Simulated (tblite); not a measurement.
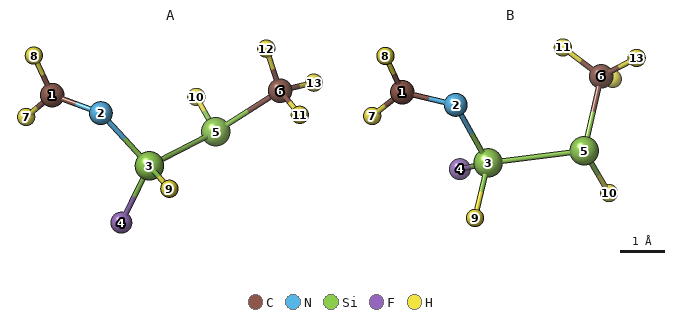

Two geometries of C2H7FNSi2 (multiplicity 2), drawn at one scale. One is the start of a relaxation, the other its converged end. The picture is a ball-and-stick view, seen at a tilt.

Computed with GFN2-xTB geometry optimisation, gas phase in tblite. 

**Which of the two is the end point?**

Structure A is the relaxed one. The atom that moves furthest after the best rigid fit is H10 (3.08 Å). By element the largest moves are H 3.08 Å, F 1.69 Å, Si 1.38 Å, C 0.60 Å, N 0.41 Å. Some distances before and after: N2–Si3 1.777 → 1.699 Å, Si3–F4 1.696 → 1.631 Å, Si3–Si5 2.222 → 2.286 Å, Si5–C6 1.862 → 1.904 Å. Among the angles between lasting bonds that change: C1–N2–Si3 122.5° → 136.7°, Si5–Si3–H9 108.4° → 119.8°, F4–Si3–Si5 111.9° → 103.5°. Among other motions, groups turn about Si3–Si5 by about 130°, N2–Si3 by about 65°, Si5–C6 by about 40°. After 208 geometry steps the energy has fallen by 14.2 kcal/mol.

Cost: the GFN2-xTB geometry optimisation behind this (13 atoms in its input) took 1.4 s (wall time) on one thread of Arm Neoverse V1, with a peak memory of 0.18 GiB. The host was shared with other jobs, which can slow a run.
